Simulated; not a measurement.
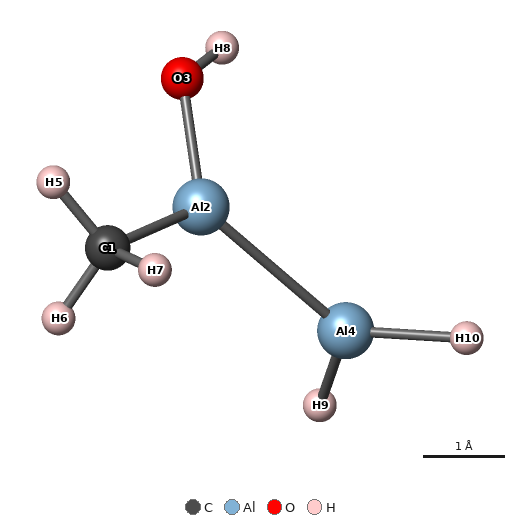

*The input geometry (ball-and-stick view, seen at a tilt; atoms are numbered from 1 in the order of the input). Sticks mark near contacts.*

## CH6Al2O (charge −1): single-point calculation

System: CH6Al2O, charge −1, multiplicity 2.
Method: UKS r2SCANh-d3bj/def2-SVP.

The geometry comes from this level: PBE0-D4/def2-TZVP.

Input file:
```yaml
crystal:
  periodic: [true, true, true]
  atoms:
    - {symbol: C, position_ang: [-1.090376, -0.148130, -1.534316]}
    - {symbol: Al, position_ang: [0.090166, -0.466816, -0.014650]}
    - {symbol: O, position_ang: [0.568234, -2.094080, 0.188120]}
    - {symbol: Al, position_ang: [0.937729, 1.356947, 1.639326]}
    - {symbol: H, position_ang: [-1.309500, -1.074460, -2.071718]}
    - {symbol: H, position_ang: [-2.040820, 0.291974, -1.214178]}
    - {symbol: H, position_ang: [-0.644024, 0.557745, -2.242951]}
    - {symbol: H, position_ang: [1.141825, -2.395380, 0.889970]}
    - {symbol: H, position_ang: [0.167709, 1.712166, 2.993261]}
    - {symbol: H, position_ang: [2.262157, 2.208734, 1.370136]}
basis:
  gaussian: {orbitals: def2-SVP}
total_charge: -1
magnetization: {spin_polarized: true, initial_magnetization: 1}
hamiltonian: {xc: {name: r2SCANh}, dispersion: d3bj}
output: {forces: true}
```

Machine: 2 threads of Arm Neoverse V1, 23 GiB of memory available, shared host.

Launch command:
```bash
dft run in.yaml --threads 2 --pin off --events-out ev --progress --plain --max-ram 4352MiB
```

The program's output:
```
Error: YAML parse error: error: line 2 column 3: crystal: missing field `lattice` (a structure is typed as `lattice` and `atoms`, a molecule's as `atoms` in Å alone, or read from a run's directory, `checkpoint`)
 --> <input>:2:3
  |
1 | crystal:
2 |   periodic: [true, true, true]
  |   ^ crystal: missing field `lattice` (a structure is typed as `lattice` and `atoms`, a molecule's as `atoms` in Å alone, or read from a run's directory, `checkpoint`)
3 |   atoms:
4 |     - {symbol: C, position_ang: [-1.090376, -0.148130, -1.534316]}
  |
```

Outcome:

- outcome: refused by the program

What went wrong:

A setting was made wrong on purpose: periodic. The program refused the input: “YAML parse error: error: line 2 column 3: crystal: missing field `lattice` (a structure is typed as `lattice` and `atoms`, a molecule's as `atoms` in Å alone, or read from a run's directory, `checkpoint`) --> <input>:2:3 | 1 | crystal: 2 | periodic: [true, true, true] | ^ crystal: missing field `lattice` (a structure …”

Timing: the run behind this (10 atoms in its input) lasted 0.05 s of wall time on 2 threads of Arm Neoverse V1. The machine was shared with other jobs. The program was a development build.
